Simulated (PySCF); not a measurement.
CH4GeO2: EPR calculation

The run: EPR calculation of CH4GeO2, multiplicity 3. Method and program: UKS B3LYP, IGLO-III on C O, def2-TZVP-core on Ge, pcH-1 on H, non-relativistic, mean-field spin-orbit, GIAO (PySCF 2.14.0).

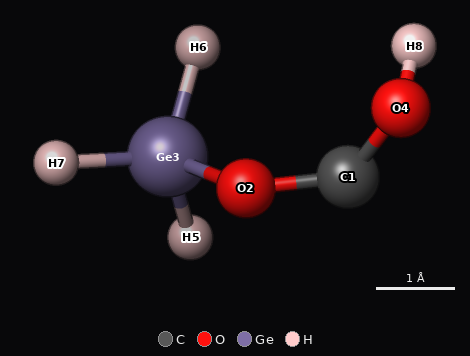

**Figure 1.** The structure (ball-and-stick view, seen at a tilt; atoms are numbered from 1 in the order of the input). Sticks mark near contacts.

**Results in brief**

```json
{"quantity": "outcome", "value": "converged"}
{"quantity": "total energy", "value": "−2267.973025 hartree"}
{"quantity": "⟨S²⟩", "value": "2.005"}
{"quantity": "isotropic g", "value": "2.0024"}
{"quantity": "hardware", "value": "1 CPU thread, shared host"}
{"quantity": "wall time", "value": "2.9 min"}
{"quantity": "peak memory", "value": "0.75 GiB"}
```

**Input file**
```
{"job": {"kind": "epr"}, "charge": 0, "multiplicity": 3}
C      0.048389     0.280075    -1.479399
O     -0.119212     0.920634    -0.324735
Ge     0.444427     0.154360     1.230227
O     -0.950628    -0.186553    -2.233742
H      1.979518     0.136132     1.212670
H     -0.132128    -1.272175     1.290012
H     -0.112022     1.066002     2.329876
H     -1.112268    -1.127040    -2.052872
```

The first line tells a small driver script what to run in PySCF; the rest is the geometry in Å.

Launch command:
```bash
OMP_NUM_THREADS=1 python <driver script> task.json out
```

**Output**
```
UKS, coarse grid
  cycle   1  E = -2267.79379529  |g| = 1.44e+00
  cycle   2  E = -2267.43725280  |g| = 1.41e+00
  cycle   3  E = -2267.86000624  |g| = 5.91e-01
  cycle   4  E = -2267.96489048  |g| = 1.83e-01
  cycle   5  E = -2267.97197864  |g| = 5.40e-02
  cycle   6  E = -2267.97284683  |g| = 2.44e-02
  cycle   7  E = -2267.97301819  |g| = 2.27e-03
  cycle   8  E = -2267.97302145  |g| = 1.06e-03
  cycle   9  E = -2267.97302337  |g| = 5.34e-04
UKS, final grid
  cycle   1  E = -2267.97302451  |g| = 7.62e-04
  cycle   2  E = -2267.97302407  |g| = 1.35e-03
  cycle   3  E = -2267.97302474  |g| = 1.77e-04
  cycle   4  E = -2267.97302475  |g| = 3.22e-05
  cycle   5  E = -2267.97302476  |g| = 1.82e-05
E = -2267.97302476 Eh   <S^2> = 2.0054 (exact 2.0000)
g shifts (ppm)      1          2          3
  rmc          -212       -212       -212
  gc             26         -8         26
  oz_so        -198         40       1021
  total        -384       -180        836
hyperfine (MHz)  atom isotope    a_iso     a_fc   dipolar eigenvalues
    0   13C     424.59     424.74    -67.63      1.45     66.18
    1   17O     -57.38     -57.47    -22.29      1.46     20.83
    2  73Ge     -28.88     -29.07     -2.96      1.40      1.56
    3   17O     -67.84     -67.87    -26.03      8.58     17.45
    4    1H      -1.98      -1.98     -2.29     -1.85      4.13
    5    1H       3.09       3.09     -2.46     -1.82      4.28
    6    1H       7.29       7.29     -1.70     -1.32      3.02
    7    1H      70.46      70.44    -10.74     -6.40     17.15
zero-field splitting (cm-1)  D = -0.8725  E = -0.1625  (spin-spin 0.5013, spin-orbit -1.3109)
```

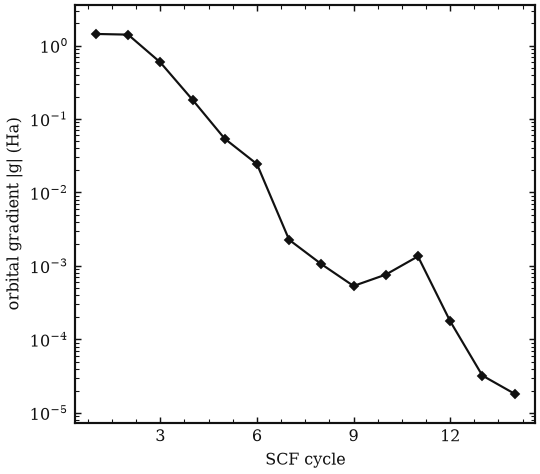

**Figure 2.** Convergence of the self-consistent field: orbital gradient |g| against the SCF cycle. All cycles printed in the log are drawn one after another.

Hardware: one thread of Arm Neoverse N1. The machine was shared with other jobs.
